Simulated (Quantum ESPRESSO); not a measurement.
**SiO2 (Stishovite, P4_2/mnm): the Si K absorption edge**

Aim: the near-edge shape at the Si K edge of SiO2 (Stishovite, P4_2/mnm), and what the core hole does to it.

Method: X-ray absorption near-edge structure, plane-wave PAW PBE, one-electron final states by a Lanczos continued fraction, in Quantum ESPRESSO 7.5.

### Step 1. The starting structure

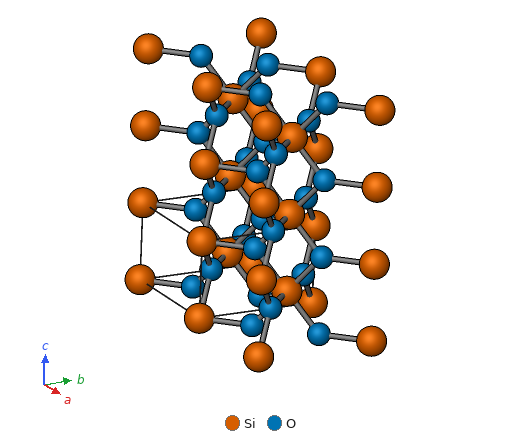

The starting structure, seen slightly off an axis (silicon orange, oxygen blue). 2×1×3 cells are drawn. Some periodic images of atoms are drawn too.

Coordinates:

```
Si O
1.0
     4.17730    0.00000    0.00000
     0.00000    4.17730    0.00000
     0.00000    0.00000    2.66520
Si O
2 4
Direct
  0.50000 0.50000 0.50000
  0.00000 0.00000 0.00000
  0.80590 0.19410 0.50000
  0.69410 0.69410 0.00000
  0.19410 0.80590 0.50000
  0.30590 0.30590 0.00000
```

### Step 2. The field without a hole

The ground state comes first: it tells whether the system has a gap, which decides how the excited electron is treated.

Input file scf.in:

```
&control
   calculation='scf', prefix='x', pseudo_dir='../pp', outdir='tmp', tprnfor=.true.
/
&system
   ibrav=0, nat=6, ntyp=3, nbnd=20
   ecutwfc=47, ecutrho=360
   occupations='smearing', smearing='mv', degauss=0.015
/
&electrons
   conv_thr=6.0e-08, electron_maxstep=120
   mixing_beta=0.5
/
ATOMIC_SPECIES
Sia 1.0 Si.pbe-nl-kjpaw.UPF
Si 1.0 Si.pbe-nl-kjpaw.UPF
O 1.0 O.pbe-n-kjpaw.UPF
CELL_PARAMETERS angstrom
  4.17730000 0.00000000 0.00000000
  0.00000000 4.17730000 0.00000000
  0.00000000 0.00000000 2.66520000
ATOMIC_POSITIONS crystal
Sia  0.50000000 0.50000000 0.50000000
Si   0.00000000 0.00000000 0.00000000
O    0.80590000 0.19410000 0.50000000
O    0.69410000 0.69410000 0.00000000
O    0.19410000 0.80590000 0.50000000
O    0.30590000 0.30590000 0.00000000
K_POINTS automatic
7 7 10 0 0 0
```

Input file Si.pbe-nl-kjpaw.ld1.in:

```
&input
   title='Si', zed=14., rel=1, iswitch=3, dft='PBE',
   config='[Ne] 3s2 3p2 3d-1'
/
&inputp
   file_pseudopw='Si.pbe-nl-kjpaw.UPF', author='',
   lpaw=.true.,
   pseudotype=3,
   lloc=2,
   which_augfun='PSQ',
   rmatch_augfun_nc=.true.,
   nlcc=.true.,
   new_core_ps=.true.,
   rcore=1.4,
   tm=.true.,
   lgipaw_reconstruction=.true., use_paw_as_gipaw=.true.
/
5
3S  1  0  2.00  0.00  1.60  1.80  0.0
3S  1  0  0.00  6.00  1.60  1.80  0.0
3P  2  1  2.00  0.00  1.60  1.80  0.0
3P  2  1  0.00  6.00  1.60  1.80  0.0
3D  3  2  0.00  0.10  1.70  1.70  0.0
```

Input file O.pbe-n-kjpaw.ld1.in:

```
&input
   title='O', zed=8., rel=1, iswitch=3, dft='PBE',
   config='[He] 2s2 2p4'
/
&inputp
   file_pseudopw='O.pbe-n-kjpaw.UPF', author='',
   lpaw=.true.,
   pseudotype=3,
   lloc=-1,
   rcloc=1.1,
   which_augfun='PSQ',
   rmatch_augfun_nc=.true.,
   nlcc=.true.,
   new_core_ps=.true.,
   rcore=0.7,
   tm=.true.,
   lgipaw_reconstruction=.true., use_paw_as_gipaw=.true.
/
4
2S  1  0  2.00  0.00  1.00  1.30  0.0
2S  1  0  0.00  1.00  1.00  1.30  0.0
2P  2  1  4.00  0.00  0.90  1.35  0.0
2P  2  1  0.00  0.05  0.90  1.35  0.0
```

On the command line:

```
$ OMP_NUM_THREADS=1 mpirun --oversubscribe --bind-to none -np 8 pw.x -nk 8 -in scf.in > scf.out
```

What it wrote:

```text
     [... banner and references ...]
using ibrav=0 with symmetry is DISCOURAGED, use correct ibrav instead

     G-vector sticks info
     --------------------

     Using Slab Decomposition

     bravais-lattice index     =            0
     lattice parameter (alat)  =       7.8940  a.u.
     unit-cell volume          =     313.8468 (a.u.)^3
     number of atoms/cell      =            6
     number of atomic types    =            3
     number of electrons       =        32.00
     number of Kohn-Sham states=           20
     kinetic-energy cutoff     =      47.0000  Ry
     charge density cutoff     =     360.0000  Ry
     scf convergence threshold =      6.0E-08
     mixing beta               =       0.5000
     number of iterations used =            8  plain     mixing
     Exchange-correlation= SLA  PW   PBX  PBC
                           (   1   4   3   4   0   0   0)

     celldm(1)=   7.893953  celldm(2)=   0.000000  celldm(3)=   0.000000
     celldm(4)=   0.000000  celldm(5)=   0.000000  celldm(6)=   0.000000

     crystal axes: (cart. coord. in units of alat)
               a(1) = (   1.000000   0.000000   0.000000 )
               a(2) = (   0.000000   1.000000   0.000000 )
               a(3) = (   0.000000   0.000000   0.638020 )

     reciprocal axes: (cart. coord. in units 2 pi/alat)
               b(1) = (  1.000000  0.000000  0.000000 )
               b(2) = (  0.000000  1.000000  0.000000 )
               b(3) = (  0.000000  0.000000  1.567350 )

     PseudoPot. #1 for Si:     Pseudo is Projector augmented-wave + core cor, Zval =  4.0

     PseudoPot. #2 for Si:     Pseudo is Projector augmented-wave + core cor, Zval =  4.0

     ../pp/O.pbe-n-kjpaw.UPF
     Pseudo is Projector augmented-wave + core cor, Zval =  6.0
     Shape of augmentation charge: PSQ
     Using radial grid of 1095 points,  4 beta functions with:
                l(1) =   0
                l(2) =   0
                l(3) =   1
                l(4) =   1
     Q(r) pseudized with 0 coefficients

     atomic species   valence    mass     pseudopotential
     Sia               4.00     1.00000     Si( 1.00)
     Si                4.00     1.00000     Si( 1.00)
     O                 6.00     1.00000     O ( 1.00)

      8 Sym. Ops., with inversion, found

   Cartesian axes

     site n.     atom                  positions (alat units)
         1        Sia    tau(   1) = (   0.5000000   0.5000000   0.3190099  )
         2        Si     tau(   2) = (   0.0000000   0.0000000   0.0000000  )
         3        O      tau(   3) = (   0.8059000   0.1941000   0.3190099  )
         4        O      tau(   4) = (   0.6941000   0.6941000   0.0000000  )
         5        O      tau(   5) = (   0.1941000   0.8059000   0.3190099  )
         6        O      tau(   6) = (   0.3059000   0.3059000   0.0000000  )

     number of k points=    96  Marzari-Vanderbilt smearing, width (Ry)=  0.0150
                       cart. coord. in units 2pi/alat
        k(    1) = (   0.0000000   0.0000000   0.0000000), wk =   0.0040816
        k(    2) = (   0.0000000   0.0000000   0.1567350), wk =   0.0081633
        k(    3) = (   0.0000000   0.0000000   0.3134699), wk =   0.0081633
        k(    4) = (   0.0000000   0.0000000   0.4702049), wk =   0.0081633
        k(    5) = (   0.0000000   0.0000000   0.6269398), wk =   0.0081633
[...]
k(   94) = (  -0.4285714   0.4285714  -0.4702049), wk =   0.0163265
        k(   95) = (  -0.4285714   0.4285714  -0.6269398), wk =   0.0163265
        k(   96) = (  -0.4285714   0.4285714   0.7836748), wk =   0.0081633

     Dense  grid:    36203 G-vectors     FFT dimensions: (  48,  48,  32)

     Smooth grid:    13657 G-vectors     FFT dimensions: (  36,  36,  24)

     Initial potential from superposition of free atoms

     starting charge      31.9989, renormalised to      32.0000
     Starting wfcs are   24 randomized atomic wfcs
[...]
17.6674  19.7096  21.1127  21.1154

          k = 0.0000 0.0000 0.4702 (  1707 PWs)   bands (ev):

[...]
18.3968  20.9137  21.1237  22.5844

          k = 0.0000 0.0000 0.6269 (  1711 PWs)   bands (ev):

[...]
18.9528  20.5931  22.1276  23.3233

          k = 0.0000 0.0000-0.7837 (  1690 PWs)   bands (ev):

[...]
k = 0.0000 0.1429-0.7837 (  1688 PWs)   bands (ev):

[...]
k = 0.0000 0.2857-0.7837 (  1700 PWs)   bands (ev):

[...]
k = 0.0000 0.4286-0.7837 (  1696 PWs)   bands (ev):

[...]
k = 0.1429 0.1429-0.7837 (  1694 PWs)   bands (ev):

[...]
k = 0.1429 0.2857-0.7837 (  1686 PWs)   bands (ev):

[...]
k = 0.1429 0.4286-0.7837 (  1708 PWs)   bands (ev):

[...]
k = 0.2857 0.2857-0.7837 (  1686 PWs)   bands (ev):

[...]
k = 0.2857 0.4286-0.7837 (  1682 PWs)   bands (ev):

[...]
k = 0.4286 0.4286 0.3135 (  1690 PWs)   bands (ev):

[...]
k = 0.4286 0.4286 0.4702 (  1694 PWs)   bands (ev):

[...]
k = 0.4286 0.4286 0.6269 (  1697 PWs)   bands (ev):

[...]
k = 0.4286 0.4286-0.7837 (  1694 PWs)   bands (ev):

[...]
k =-0.1429 0.1429 0.0000 (  1726 PWs)   bands (ev):

[...]
k =-0.1429 0.1429-0.1567 (  1718 PWs)   bands (ev):

[...]
k =-0.1429 0.1429-0.3135 (  1710 PWs)   bands (ev):

[...]
k =-0.1429 0.1429-0.4702 (  1713 PWs)   bands (ev):

[...]
k =-0.1429 0.1429-0.6269 (  1697 PWs)   bands (ev):

[...]
k =-0.1429 0.1429 0.7837 (  1694 PWs)   bands (ev):

[...]
k =-0.1429 0.2857 0.0000 (  1717 PWs)   bands (ev):

[...]
k =-0.1429 0.2857-0.1567 (  1714 PWs)   bands (ev):

[...]
k =-0.1429 0.2857 0.7837 (  1686 PWs)   bands (ev):

[...]
k =-0.1429 0.4286 0.0000 (  1708 PWs)   bands (ev):

[...]
k =-0.2857 0.4286 0.7837 (  1682 PWs)   bands (ev):

[...]
k =-0.4286 0.4286 0.0000 (  1724 PWs)   bands (ev):

[...]
k =-0.4286 0.4286-0.3135 (  1690 PWs)   bands (ev):

[...]
k =-0.4286 0.4286-0.4702 (  1694 PWs)   bands (ev):

[...]
18.5145  18.6287  22.1655  22.2315

          k =-0.4286 0.4286-0.6269 (  1697 PWs)   bands (ev):

[...]
5.0704   5.9405   5.9504   6.7715   8.6268   8.7700   8.8800   9.0943
    18.0516  18.1118  21.8166  21.8814

          k =-0.4286 0.4286 0.7837 (  1694 PWs)   bands (ev):

    -8.9878  -8.9690  -7.8096  -7.7776  -0.1782  -0.0629   2.4394   2.4816
     5.1709   5.9840   6.0793   6.8214   8.6709   8.7292   8.9419   9.0718
    17.8591  17.8853  21.6540  21.7406

     the Fermi energy is    13.0844 ev

!    total energy              =    -260.68106979 Ry
     total all-electron energy =     -1762.760361 Ry
     estimated scf accuracy    <       0.00000003 Ry
     smearing contrib. (-TS)   =       0.00000000 Ry
     internal energy E=F+TS    =    -260.68106979 Ry

     The total energy is F=E-TS. E is the sum of the following terms:
     one-electron contribution =     -12.04417005 Ry
     hartree contribution      =      31.95052318 Ry
     xc contribution           =     -40.84216755 Ry
     ewald contribution        =    -127.90164666 Ry
     one-center paw contrib.   =    -111.84360870 Ry

     convergence has been achieved in  11 iterations

     Forces acting on atoms (cartesian axes, Ry/au):

     atom    1 type  1   force =     0.00000000    0.00000000    0.00000000
     atom    2 type  2   force =     0.00000000    0.00000000    0.00000000
     atom    3 type  3   force =    -0.00255337    0.00255337    0.00000000
     atom    4 type  3   force =     0.00255365    0.00255365    0.00000000
     atom    5 type  3   force =     0.00255337   -0.00255337    0.00000000
     atom    6 type  3   force =    -0.00255365   -0.00255365    0.00000000

     Total force =     0.007222     Total SCF correction =     0.000127

     XML data file, charge density, pseudopotentials, collected wavefunctions

=------------------------------------------------------------------------------=
   JOB DONE.
=------------------------------------------------------------------------------=
```

Wall time 11 s (8 MPI ranks of Arm Neoverse V2, shared host); peak memory 0.07 GiB.

Absorbing atoms carry a label of their own (element plus a letter or digit), as the spectrum program needs them as separate species.

The mesh shows a gap of 5.62 eV, so the hole is first treated in a charged cell, without the excited electron.

### Step 3. Spectrum without a core hole, Si atom 1

Without a hole the spectrum is the empty density of states of the right symmetry on the absorber, weighted by matrix elements. It needs only the small cell and serves as the baseline.

The absorber has 4 O at 1.76 Å and 2 O at 1.81 Å (octahedral, site symmetry mmm).

Input file xspectra.in:

```
&input_xspectra
   calculation='xanes_dipole', edge='K'
   prefix='x', outdir='tmp', xiabs=1, xe0=13.3881
   xonly_plot=.false., x_save_file='xanes.sav'
   xniter=3000, xcheck_conv=20, xerror=0.005
   xcoordcrys=.false., xepsilon(1)=1, xepsilon(2)=0, xepsilon(3)=0
/
&plot
   xnepoint=413, xemin=-10, xemax=45, terminator=.true., cut_occ_states=.true.
   xgamma=0.4
/
&pseudos
   filecore='../Si.wfc'
/
&cut_occ
   cut_desmooth=0.1, cut_stepl=0.05, cut_stepu=0.05, cut_ierror=1e-5
/
6 6 8 0 0 0
```

On the command line:

```
$ OMP_NUM_THREADS=1 mpirun --oversubscribe --bind-to none -np 8 xspectra.x -nk 8 -in xspectra.in > xspectra.out
```

What it wrote:

```text
     [... banner and references ...]
Reading input_file

     calculation: xanes_dipole

     xepsilon  [cartesian coordinates]:   1.000000   0.000000   0.000000

     xonly_plot: FALSE
        => complete calculation: Lanczos + spectrum plot

     filecore (core-wavefunction file): ../Si.wfc

     main plot parameters:
        cut_occ_states: TRUE
        gamma_mode:  constant
        -> using xgamma [eV]:  0.40
        xemin [eV]: -10.00
        xemax [eV]:  45.00
        xnepoint:  413
        xe0 [eV]:  13.388100 (energy zero read in input file)

[...]
Results of STEP 1 successfully written in x_save_file
     x_save_file name:
     ->  xanes.sav
     x_save_file version:  2

     ... End STEP 1 ...

     ... Begin STEP 2 ...

     The spectrum is calculated using the following parameters:
        xe0 [eV]:   13.3881
        the occupied states are elimintate from the spectrum
        xemin [eV]: -10.00
        xemax [eV]:  45.00
        xnepoint:  413
        constant broadening parameter [eV]:    0.400
        Core level energy [eV]:  -1839.
         (from electron binding energy of neutral atoms in X-ray data booklet)

     Cross-section successfully written in xanes.dat

     ... End STEP 2 ...

                                END JOB XSpectra
```

Run time: 20 s. Hardware: 8 MPI ranks; peak memory 0.07 GiB.

The Si K spectrum, Si atom 1, no core hole (energy from the lowest empty level; intensity scaled to a mean of 1 over the first 20 eV; the points at xe0, where the cut of filled states can leave a spike, are interpolated; polarised curves are means over the symmetry-equivalent atoms):

| E (eV) | isotropic | ε ⊥ c | ε ∥ c |
| --- | --- | --- | --- |
| -2.0 | 0.03 | 0.03 | 0.03 |
| -0.5 | 0.05 | 0.05 | 0.04 |
| 1.0 | 0.11 | 0.11 | 0.10 |
| 2.5 | 0.44 | 0.44 | 0.43 |
| 4.0 | 1.00 | 1.26 | 0.47 |
| 5.5 | 1.62 | 1.88 | 1.09 |
| 7.0 | 1.89 | 1.99 | 1.70 |
| 8.5 | 2.08 | 2.04 | 2.16 |
| 10.0 | 1.71 | 1.43 | 2.26 |
| 11.5 | 0.93 | 0.82 | 1.17 |
| 13.0 | 0.90 | 0.63 | 1.43 |
| 14.5 | 0.77 | 0.60 | 1.11 |
| 16.0 | 0.45 | 0.47 | 0.42 |
| 17.5 | 0.56 | 0.63 | 0.43 |
| 19.0 | 0.66 | 0.71 | 0.57 |
| 20.5 | 0.72 | 0.76 | 0.64 |
| 22.0 | 0.53 | 0.57 | 0.46 |
| 23.5 | 0.67 | 0.60 | 0.81 |
| 25.0 | 0.65 | 0.74 | 0.48 |
| 26.5 | 0.46 | 0.51 | 0.38 |
| 28.0 | 0.57 | 0.52 | 0.66 |
| 29.5 | 0.54 | 0.55 | 0.51 |
| 31.0 | 0.50 | 0.49 | 0.51 |

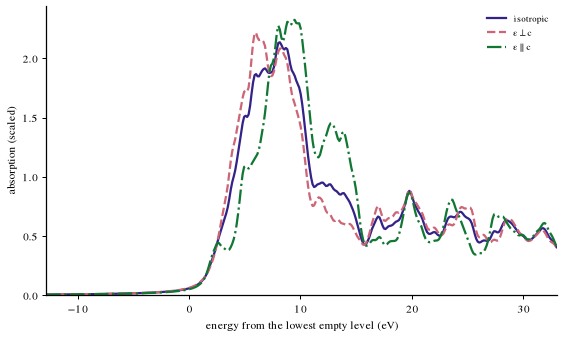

The Si K edge, Si atom 1, no core hole: main maxima at 6.8, 8.1 and 19.8 eV.

Main maxima below 24 eV (height): 6.8 eV (1.92), 8.1 eV (2.14), 17.0 eV (0.67) and 19.8 eV (0.88). A K edge sees empty p states on the absorber.

### Step 4. Another broadening

The final state's lifetime shortens with energy, so measured features broaden above the edge; the saved Lanczos coefficients are redrawn with a width that grows.

Input file xspectra_plot.in:

```
&input_xspectra
   calculation='xanes_dipole', edge='K'
   prefix='x', outdir='tmp', xiabs=1, xe0=13.3881
   xonly_plot=.true., x_save_file='xanes.sav'
   xniter=3000, xcheck_conv=20, xerror=0.005
   xcoordcrys=.false., xepsilon(1)=1, xepsilon(2)=0, xepsilon(3)=0
/
&plot
   xnepoint=413, xemin=-10, xemax=45, terminator=.true., cut_occ_states=.true.
   gamma_mode='variable', gamma_energy(1)=4, gamma_energy(2)=25, gamma_value(1)=0.3, gamma_value(2)=2.5
/
&pseudos
   filecore='../Si.wfc'
/
&cut_occ
   cut_desmooth=0.1, cut_stepl=0.05, cut_stepu=0.05, cut_ierror=1e-5
/
6 6 8 0 0 0
```

On the command line:

```
$ OMP_NUM_THREADS=1 xspectra.x -in xspectra_plot.in > xspectra_plot.out
```

What it wrote:

```text
     [... banner and references ...]
Reading input_file
     -------------------------------------------------------------------------

     calculation: xanes_dipole

     xonly_plot: TRUE
        => only the spectrum plot

     main plot parameters:
        cut_occ_states: TRUE
        gamma_mode:  variable
        -> first, constant up to point ( 4.00, 0.30) [eV]
        -> then, linear up to point (25.00, 2.50) [eV]
        -> finally, constant up to xemax
        xemin [eV]: -10.00
        xemax [eV]:  45.00
        xnepoint:  413
[...]
xemin [eV]: -10.00
        xemax [eV]:  45.00
        xnepoint:  413
        energy-dependent broadening parameter:
         -> first, constant up to point ( 4.00, 0.30) [eV]
         -> then, linear up to point (25.00, 2.50) [eV]
         -> finally, constant up to xemax
        Core level energy [eV]:  -1839.
         (from electron binding energy of neutral atoms in X-ray data booklet)

     Cross-section successfully written in xanes.dat

     -------------------------------------------------------------------------
                                END JOB XSpectra
     -------------------------------------------------------------------------
[key lines of the parts left out:]
Fermi level [eV]:  10.5784
```

Run time: 5.3 s. Hardware: 1 MPI rank; peak memory 0.05 GiB.

With a Lorentzian half width 0.3 eV up to 4 eV, rising linearly to 2.5 eV at 25 eV (counted from xe0, 2.8 eV below the zero used here), the maxima are 8.0 eV (1.88).

### Step 5. Reference energy of the supercell

The photon energy needs a difference of total energies, so the cell and mesh of the coming hole run are first run without a hole.

Input file scf.in:

```
&control
   calculation='scf', prefix='x', pseudo_dir='../pp', outdir='tmp', tprnfor=.true.
/
&system
   ibrav=0, nat=12, ntyp=2, nbnd=36
   ecutwfc=47, ecutrho=360
   occupations='fixed'
/
&electrons
   conv_thr=1.2e-07, electron_maxstep=120
   mixing_beta=0.5
/
ATOMIC_SPECIES
Si 1.0 Si.pbe-nl-kjpaw.UPF
O 1.0 O.pbe-n-kjpaw.UPF
CELL_PARAMETERS angstrom
  4.17730000 0.00000000 2.66520000
  0.00000000 4.17730000 2.66520000
  0.00000000 -4.17730000 2.66520000
ATOMIC_POSITIONS crystal
Si   0.50000000 0.25000000 0.75000000
Si   0.50000000 0.75000000 0.25000000
Si   0.00000000 0.00000000 0.00000000
Si   0.00000000 0.50000000 0.50000000
O    0.80590000 0.94410000 0.75000000
O    0.80590000 0.44410000 0.25000000
O    0.69410000 0.00000000 0.30590000
O    0.69410000 0.50000000 0.80590000
O    0.19410000 0.55590000 0.75000000
O    0.19410000 0.05590000 0.25000000
O    0.30590000 0.00000000 0.69410000
O    0.30590000 0.50000000 0.19410000
K_POINTS automatic
5 5 5 0 0 0
```

On the command line:

```
$ OMP_NUM_THREADS=1 mpirun --oversubscribe --bind-to none -np 8 pw.x -nk 8 -in scf.in > scf.out
```

What it wrote:

```text
     [... banner and references ...]
[banner, memory and clock lines left out]
Found identity + (  0.0000 -0.5000  0.5000) symmetry
     This is a supercell, fractional translations are disabled
     using ibrav=0 with symmetry is DISCOURAGED, use correct ibrav instead

     G-vector sticks info

     bravais-lattice index     =            0
     lattice parameter (alat)  =       9.3638  a.u.
     unit-cell volume          =     627.6936 (a.u.)^3
     number of atoms/cell      =           12
[...]
Forces acting on atoms (cartesian axes, Ry/au):

     atom    1 type  1   force =     0.00000000    0.00000000    0.00000003
     atom    2 type  1   force =    -0.00000000    0.00000000   -0.00000003
     atom    3 type  1   force =     0.00000000   -0.00000000   -0.00000000
[...]
atom   11 type  2   force =    -0.00255550   -0.00255550   -0.00000000
     atom   12 type  2   force =    -0.00255412   -0.00255412   -0.00000000

     Total force =     0.010224     Total SCF correction =     0.000133

     XML data file, charge density, pseudopotentials, collected wavefunctions
[key lines of the parts left out:]
!    total energy              =    -521.36213451 Ry
convergence has been achieved in  12 iterations
```

Run time: 24 s. Hardware: 8 MPI ranks; peak memory 0.12 GiB; 3.2 min of CPU time.

Reference energy: -47967.153 eV with the cores included.

(Part 1 of 3 ends here.)

[Banner, clock and machine lines of the logs are left out without a mark of their own.]

[Logs are printed without paths, hosts, clocks, repeated set-up lines and the standing remarks that a program may print on its own settings, such as how far it seeks lower states.]

[Hosts, paths, dates, database ids (printed as entryN), source tags and the programs' standing remarks are cut or masked in the printed files.]

[Lists of maxima count a maximum above −3 eV only where it reaches 4 % of the highest in the window and stands out from its surroundings by 2 % of it (1.5 % where it reaches 55 %); shoulders and weaker maxima are passed over, and of the rest the first, up to two pre-edge ones and the few strongest are named.]
